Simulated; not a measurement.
**A correction line for B2PLYP/def2-TZVPP: vertical ionisation energy**

The vertical ionisation energy (cation less neutral) in eV of 6 molecular compounds of Sn: x at B2PLYP/def2-TZVPP, y at CCSD(T)/def2-TZVPP. Shapes, held fixed at every level: PBE0-D4/def2-TZVP. Flexible molecules stand in one conformer, not always the lowest. Programs: an electronic-structure code.

| molecule | x (eV) | y (eV) |
| --- | --- | --- |
| C3H8Cl3NSn (SMILES CC[N](C)[Sn]([Cl])([Cl])[Cl]) | 8.87 | 8.92 |
| C3H9FOSSn (SMILES C[O][Sn]([CH3])([F])[S]C) | 9.15 | 9.22 |
| C2H6F3NSn (SMILES C[N](C)[Sn]([F])([F])[F]) | 9.48 | 9.55 |
| CH6F2GeOSn (SMILES C[O][Sn]([F])([F])[GeH3]) | 10.39 | ? |
| SnH4 (SMILES [SnH4]) | 11.61 | 11.71 |
| SnSiH3Cl3O4 (SMILES O[Si](O)(O)[O][Sn]([Cl])([Cl])[Cl]) | 11.61 | 11.82 |

**Question.** Fit y = c + s·x to the known rows and predict y for CH6F2GeOSn.

**Answer.** 
1. Means of the 5 rows: x = 10.1440, y = 10.244.
2. Σ(Δx)² = 7.3503, Σ(Δx·Δy) = 7.625, so the slope is 7.625/7.3503 = 1.0374.
3. Intercept: 10.244 − (1.0374) × 10.1440 = -0.279. The largest residual of the fit is 0.055.
4. CH6F2GeOSn: -0.279 + 1.0374 × 10.39 = 10.50 eV.

CCSD(T)/def2-TZVPP gives 10.46 eV, so the prediction is off by +0.04 eV, within the largest residual. Uncorrected, B2PLYP/def2-TZVPP misses it by -0.07 eV, and the other rows by 0.10 on average. The line overshoots: the miss goes from -0.07 to +0.04. Left out in turn, the other rows are missed by 0.05 eV on average, so much of the error is systematic among these molecules. Cations run unrestricted. For atoms past krypton def2 sets carry core potentials with scalar relativity. Relativity is left out for Ge. Outer-core shells of Ge, Sn are correlated, in sets that cover them unevenly.

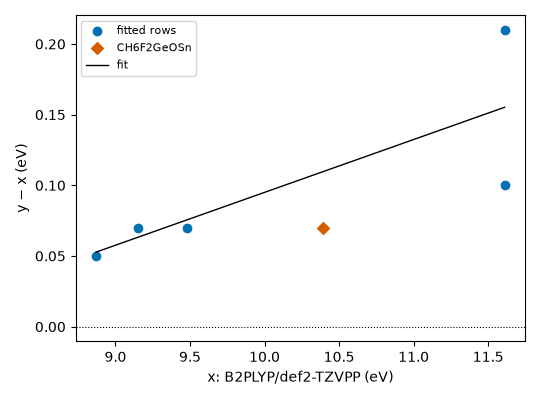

The correction y − x against x, with the fitted line and the withheld molecule.

Cost: 12 timed runs behind this (inputs of 5 to 16 atoms) took 1.6 to 56 s of wall time each (median 14 s), on 2 to 5 threads of AMD EPYC 7R13 (where recorded), plus one NVIDIA H100 GPU for 10 of the runs. Launch command of the longest: `dft run in.yaml --threads 5 --pin off --events-out ev --progress --plain --max-ram 66560MiB --backend cuda --devices 0, --max-vram 37GiB`. Some hosts and some GPUs were shared, so the times are rough. The program was a development build.
